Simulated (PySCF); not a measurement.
## NMR shielding calculation, with input and output: C5H10O3

C5H10O3, SMILES OCC1COCOC1, computed with GIAO PBE0/pcSseg-1 NMR shielding, non-relativistic, gas phase (PySCF 2.14.0).

The geometry comes from this level: GFN2-xTB. Figures and captions count atoms from 1; the log counts them from 0 in places.

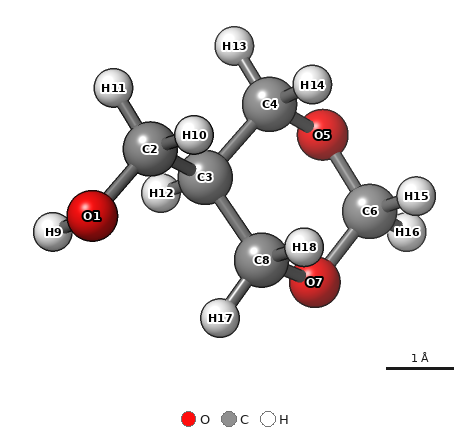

Figure 1. The input geometry (ball-and-stick view, seen at a tilt; atoms are numbered from 1 in the order of the input).

Input file
```
{"job": {"kind": "nmr", "xc": "PBE0", "basis": "pcSseg-1", "pop": false}, "charge": 0, "multiplicity": 1}
O     -2.587280     0.546904     1.014568
C     -1.896498     0.026060    -0.091444
C     -0.444401    -0.331555     0.231684
C      0.303110    -0.871195    -0.993148
O      1.658217    -1.116900    -0.676633
C      2.284881     0.034574    -0.195885
O      1.695126     0.539891     0.961026
C      0.342598     0.885810     0.734689
H     -2.570347    -0.101737     1.727752
H     -1.931556     0.810391    -0.851818
H     -2.408532    -0.863180    -0.488787
H     -0.417509    -1.100377     1.013248
H     -0.106332    -1.825043    -1.329870
H      0.238333    -0.140707    -1.815828
H      2.287072     0.815286    -0.987311
H      3.307946    -0.245676     0.062034
H     -0.046439     1.250284     1.685984
H      0.282852     1.693487    -0.011918
```

The first line tells a small driver script what to run in PySCF; the rest is the geometry in Å.

Machine: 1 CPU thread, shared host.

Run as:
```bash
OMP_NUM_THREADS=1 python <driver script> task.json out
```

Log
```
coarse grid: 14888 points
cycle   1  E = -421.4553724789  dE =  1.237e+00  |g| = 8.968e-01  |ddm| = 3.658e+00
cycle   2  E = -421.3232080260  dE =  1.322e-01  |g| = 1.258e+00  |ddm| = 1.733e+00
cycle   3  E = -421.5959978842  dE = -2.728e-01  |g| = 9.233e-02  |ddm| = 1.133e+00
cycle   4  E = -421.5974612873  dE = -1.463e-03  |g| = 3.767e-02  |ddm| = 9.693e-02
cycle   5  E = -421.5977945746  dE = -3.333e-04  |g| = 7.792e-03  |ddm| = 4.007e-02
cycle   6  E = -421.5978071932  dE = -1.262e-05  |g| = 1.446e-03  |ddm| = 7.356e-03
cycle   7  E = -421.5978075486  dE = -3.554e-07  |g| = 5.877e-04  |ddm| = 1.451e-03
final grid: 143384 points
cycle   8  E = -421.6775888121  dE = -3.091e-05  |g| = 1.556e-02  |ddm| = 2.887e-02
cycle   9  E = -421.6775396867  dE =  4.913e-05  |g| = 2.281e-02  |ddm| = 2.486e-02
cycle  10  E = -421.6776324195  dE = -9.273e-05  |g| = 1.116e-03  |ddm| = 1.581e-02
cycle  11  E = -421.6776326998  dE = -2.802e-07  |g| = 1.818e-04  |ddm| = 1.231e-03
cycle  12  E = -421.6776327064  dE = -6.621e-09  |g| = 4.617e-05  |ddm| = 1.889e-04
cycle  13  E = -421.6776327068  dE = -3.899e-10  |g| = 1.873e-05  |ddm| = 6.064e-05
```

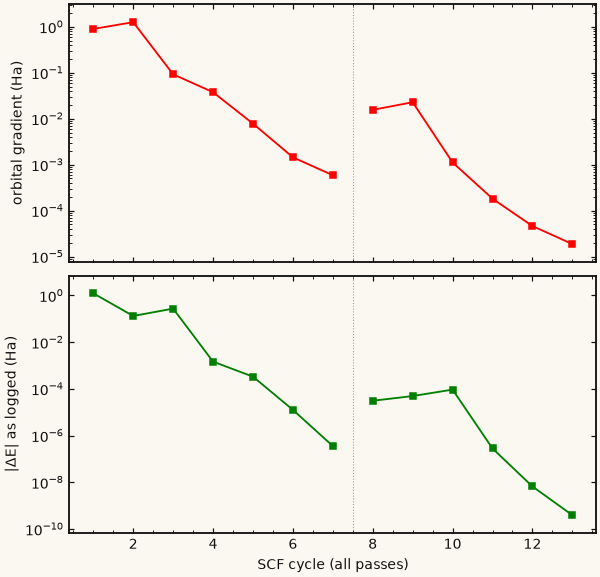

Figure 2. Convergence of the self-consistent field: orbital gradient and size of the energy change against the SCF cycle. The dotted line marks the change from a coarse to the final integration grid. The first 7 cycles use a coarse grid, the final grid takes over at cycle 8, and the field converges after 13 cycles in all.

```
converged SCF energy = -421.6776327068

GIAO shielding tensors (ppm)
atom      isotropic    diamagn.    paramagn.     s11        s22        s33       span
  0 O      306.844     387.402     -80.557    252.115    289.095    379.323    127.208
  1 C      120.627     243.753    -123.127     90.391    112.918    158.571     68.180
  2 C      143.003     252.227    -109.224    124.606    140.398    164.006     39.400
  3 C      115.378     246.537    -131.159     92.296    102.678    151.159     58.863
  4 O      261.810     396.133    -134.323    182.400    281.460    321.571    139.171
  5 C       88.885     242.357    -153.472     66.968     90.233    109.453     42.485
  6 O      259.128     396.428    -137.299    177.809    273.532    326.044    148.235
  7 C      112.030     246.452    -134.422     83.827    102.537    149.728     65.901
  8 H       32.012      31.747       0.265     23.385     29.357     43.295     19.909
  9 H       28.488      29.755      -1.267     24.104     29.538     31.822      7.718
 10 H       27.907      29.796      -1.890     22.529     28.953     32.238      9.709
 11 H       29.863      33.716      -3.853     27.272     28.911     33.407      6.135
 12 H       27.681      30.278      -2.597     23.317     27.709     32.016      8.699
 13 H       28.623      31.238      -2.616     24.211     29.219     32.438      8.227
 14 H       26.990      29.034      -2.044     22.015     26.830     32.124     10.110
 15 H       26.449      27.239      -0.790     22.157     25.487     31.703      9.546
 16 H       27.032      30.404      -3.373     22.208     28.094     30.793      8.585
 17 H       28.387      31.407      -3.020     24.181     28.898     32.082      7.901
```

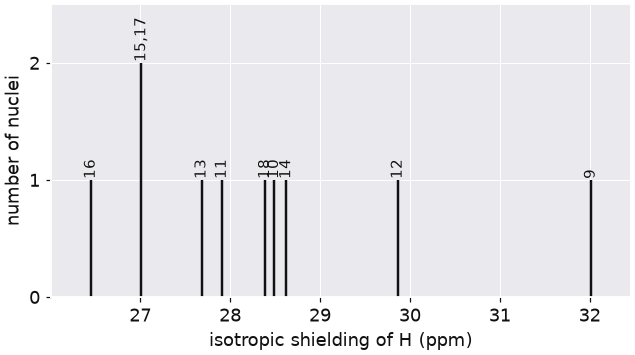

Figure 3. Isotropic shieldings of the hydrogen nuclei in this fixed geometry, labelled by atom number; shielding grows to the right, so chemical shift grows to the left. The least shielded is H16 (26.4 ppm), the most shielded H9 (32.0 ppm).

Summary

```csv
quantity,value
outcome,converged
total energy,−421.677633 hartree
HOMO,−7.67 eV
LUMO,1.11 eV
dipole moment,1.32 D
"isotropic shielding, O",259.1 to 306.8 ppm
"isotropic shielding, C",88.9 to 143.0 ppm
"isotropic shielding, H",26.4 to 32.0 ppm
wall time,25 s
peak memory,0.88 GiB
```

Notes

Settings chosen away from the usual ones: PBE0/pcSseg-1.

Hardware: one thread of Arm Neoverse V1. The machine was shared with other jobs.
